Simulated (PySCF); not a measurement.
Run report: C3H8GeN2, NMR shielding calculation

The run: NMR shielding calculation of C3H8GeN2, SMILES [GeH3][N]1CCC=N1. Method and program: GIAO PBE0/pcSseg-1 NMR shielding, non-relativistic, gas phase (PySCF 2.14.0).

The geometry comes from this level: GFN2-xTB. Figures and captions count atoms from 1; the log counts them from 0 in places.

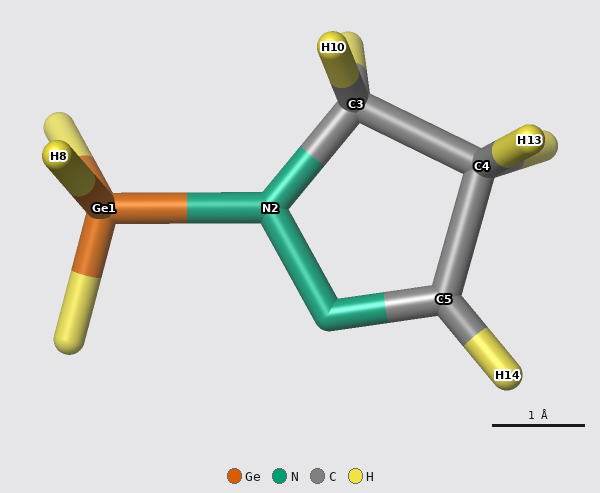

Figure 1. The structure as given in the input (stick view, seen on its broad side; atoms are numbered from 1 in the order of the input). Sticks mark near contacts. Bond lengths as drawn: C–C 1.51 to 1.54 Å, C–H 1.07 to 1.10 Å, C–N 1.27 to 1.47 Å, Ge–H 1.48 to 1.51 Å, Ge–N 1.81 Å and N–N 1.35 Å.

Input
```
{"job": {"kind": "nmr", "xc": "PBE0", "basis": "pcSseg-1"}, "charge": 0, "multiplicity": 1}
Ge     2.300825     0.140744    -0.306845
N      0.493812     0.061191    -0.246904
C     -0.378853    -0.773027     0.589262
C     -1.780021    -0.197507     0.337549
C     -1.446005     0.943292    -0.592803
N     -0.208810     1.034507    -0.862607
H      2.800251    -1.235959    -0.629877
H      2.860615     0.535353     1.034061
H      2.599052     1.136708    -1.362289
H     -0.076894    -0.693007     1.638806
H     -0.287749    -1.819148     0.282171
H     -2.449094    -0.914489    -0.142969
H     -2.262738     0.159124     1.249277
H     -2.165069     1.621746    -1.008997
```

The first line tells a small driver script what to run in PySCF; the rest is the geometry in Å.

Hardware: 1 CPU thread, shared host.

Launched with:
```bash
OMP_NUM_THREADS=1 python <driver script> task.json out
```

Output
```
coarse grid: 52976 points
cycle   1  E = -2304.7577958758  dE =  1.924e-01  |g| = 8.635e-01  |ddm| = 3.545e+00
cycle   2  E = -2304.7494243847  dE =  8.371e-03  |g| = 8.408e-01  |ddm| = 8.357e-01
cycle   3  E = -2304.8097876611  dE = -6.036e-02  |g| = 9.684e-02  |ddm| = 4.961e-01
cycle   4  E = -2304.8105517082  dE = -7.640e-04  |g| = 5.584e-02  |ddm| = 9.780e-02
cycle   5  E = -2304.8112031191  dE = -6.514e-04  |g| = 1.215e-02  |ddm| = 5.273e-02
cycle   6  E = -2304.8112368720  dE = -3.375e-05  |g| = 2.916e-03  |ddm| = 1.152e-02
cycle   7  E = -2304.8112385809  dE = -1.709e-06  |g| = 8.295e-04  |ddm| = 2.647e-03
final grid: 111624 points
cycle   8  E = -2304.8112288362  dE =  1.893e-07  |g| = 1.341e-03  |ddm| = 1.679e-03
cycle   9  E = -2304.8112281949  dE =  6.413e-07  |g| = 2.244e-03  |ddm| = 2.294e-03
cycle  10  E = -2304.8112291896  dE = -9.947e-07  |g| = 8.845e-05  |ddm| = 1.429e-03
cycle  11  E = -2304.8112291913  dE = -1.681e-09  |g| = 2.868e-05  |ddm| = 9.878e-05
cycle  12  E = -2304.8112291915  dE = -1.824e-10  |g| = 5.886e-06  |ddm| = 2.291e-05
```

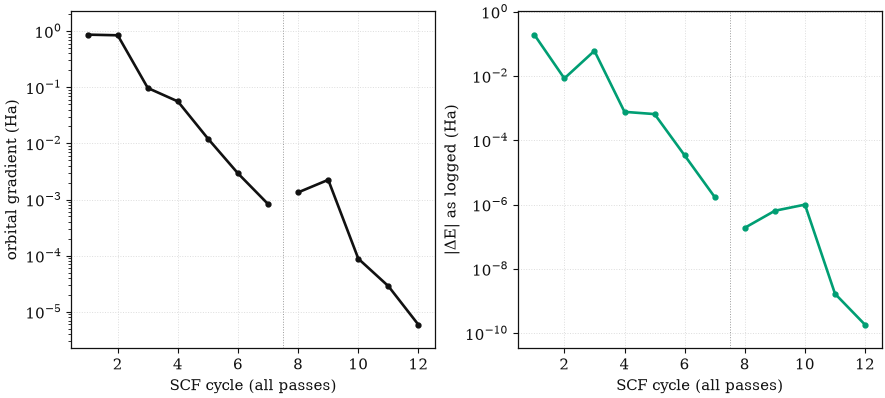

Figure 2. Convergence of the self-consistent field: orbital gradient and size of the energy change against the SCF cycle. The dotted line marks the change from a coarse to the final integration grid. The first 7 cycles use a coarse grid, the final grid takes over at cycle 8, and the field converges after 12 cycles in all.

```
converged SCF energy = -2304.8112291915

GIAO shielding tensors (ppm)
atom      isotropic    diamagn.    paramagn.     s11        s22        s33       span
  0 Ge    1474.869    2755.852   -1280.983   1373.165   1402.816   1648.625    275.461
  1 N      137.202     331.294    -194.092     62.929     92.545    256.132    193.203
  2 C      137.843     244.274    -106.431    107.580    130.776    175.173     67.593
  3 C      150.300     252.798    -102.498    120.949    156.862    173.087     52.138
  4 C       52.731     253.251    -200.520    -45.286     95.242    108.237    153.523
  5 N     -130.249     322.261    -452.510   -433.584   -107.752    150.588    584.172
  6 H       27.132      28.941      -1.809     20.274     22.731     38.392     18.118
  7 H       27.065      28.779      -1.713     20.201     22.535     38.461     18.260
  8 H       26.923      28.754      -1.831     20.109     22.773     37.888     17.779
  9 H       28.300      30.646      -2.346     22.532     28.230     34.139     11.608
 10 H       28.110      30.436      -2.325     22.651     27.658     34.022     11.371
 11 H       28.822      29.871      -1.049     24.473     26.687     35.308     10.835
 12 H       28.835      29.995      -1.160     24.613     26.717     35.176     10.564
 13 H       25.559      30.623      -5.064     23.648     25.639     27.390      3.742
```

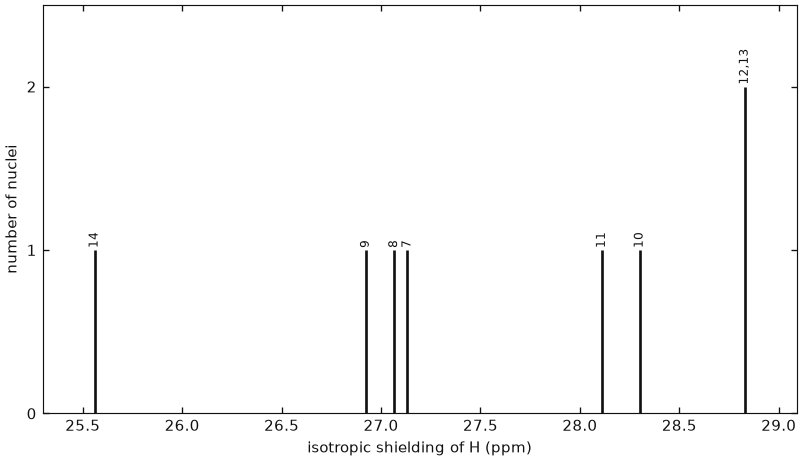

Figure 3. Isotropic shieldings of the hydrogen nuclei in this fixed geometry, labelled by atom number; shielding grows to the right, so chemical shift grows to the left. The least shielded is H14 (25.6 ppm), the most shielded H13 (28.8 ppm).

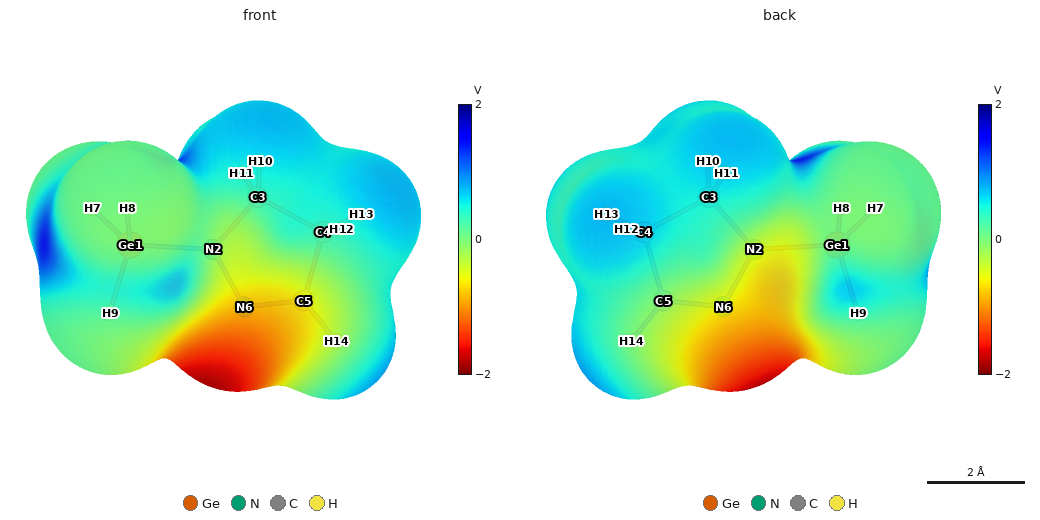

Figure 4. The molecular electrostatic potential painted on the density surface at 0.002 e/bohr³, seen at a tilt and from behind; red is negative and blue positive. A positive charge is drawn to the negative regions and a negative charge to the positive ones.

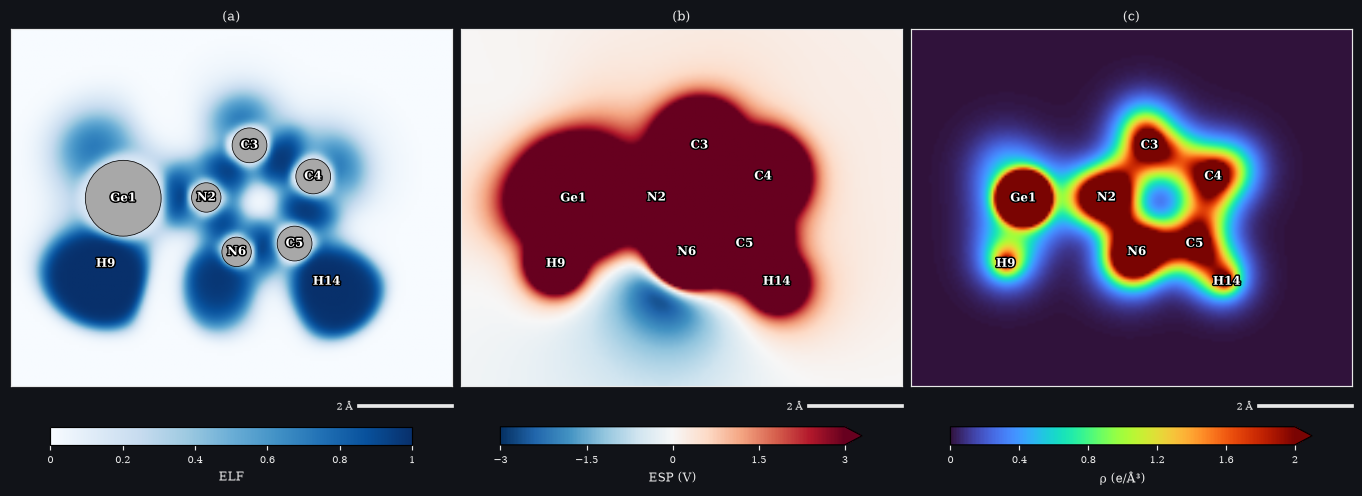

Figure 5. (a) electron localisation function; (b) electrostatic potential; (c) total electron density on the plane of atoms C3, C4 and C5. Grey discs, where drawn, cover atomic cores. C–N (1.27 Å): ρ is about 2.8 e/Å³ halfway; the ELF peaks at about 0.90 between the atoms; a double or triple bond. N–N (1.35 Å): ρ is about 2.5 e/Å³ halfway; the ELF peaks at about 0.90 between the atoms (a covalent bond). C–C (1.51 Å): ρ is about 1.7 e/Å³ halfway; the ELF peaks at about 0.95 between the atoms (localised, shared-pair bonding). Ge–N (1.81 Å): ρ at the midpoint is about 1 e/Å³; the ELF peaks at about 0.90 in the valence shell of N, 0.6 Å from its nucleus, and is about 0.45 at the midpoint.

Summary

| quantity | value |
| --- | --- |
| outcome | converged |
| total energy | −2304.811229 hartree |
| HOMO | −5.72 eV |
| LUMO | 0.60 eV |
| dipole moment | 1.92 D |
| isotropic shielding, Ge | 1474.9 ppm |
| isotropic shielding, N | −130.2 to 137.2 ppm |
| isotropic shielding, C | 52.7 to 150.3 ppm |
| isotropic shielding, H | 25.6 to 28.8 ppm |
| wall time | 26 s |
| peak memory | 0.77 GiB |

Notes

Spin–orbit coupling is left out, which matters for the heavy atoms.

Hardware: one thread of Arm Neoverse V1. The machine was shared with other jobs.
